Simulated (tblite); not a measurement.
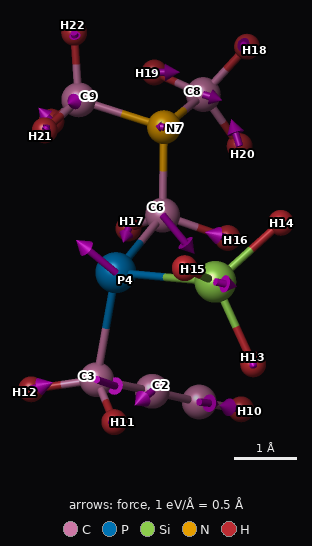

Starting geometry of C₆H₁₄NPSi with the computed forces as purple arrows. A ball-and-stick model, seen from a free direction.

Method: tblite 0.8.0, GFN2-xTB geometry optimisation, gas phase. 

What follows when this structure is relaxed?

Answer. It isn't relaxed: the largest force vector, on the P atom, is 1.86 eV/Å. The final displacements have little in common with the starting forces (cosine between the two patterns 0.07). The atom that moves furthest after the best rigid fit is an H atom (2.33 Å). By element the largest moves are H 2.33 Å, C 0.98 Å, Si 0.84 Å, P 0.57 Å, N 0.40 Å. Near-neighbour distances that change, for instance: C–C 1.478 → 1.439 Å, C–H 1.131 → 1.094 Å, C–H 1.081 → 1.049 Å, P–Si 2.221 → 2.247 Å. Bond angles that change, for instance: Si–P–C 105.3° → 92.7°, C–C–P 106.0° → 114.8°, P–C–N 114.3° → 107.1°. Among other motions, groups turn about P–Si by about 60°, C–N by about 45°, C–P by about 45°. Over 269 geometry steps the energy falls by 0.919 eV. Cost: 4.8 s on 1 thread of Arm Neoverse N1, on a shared host.
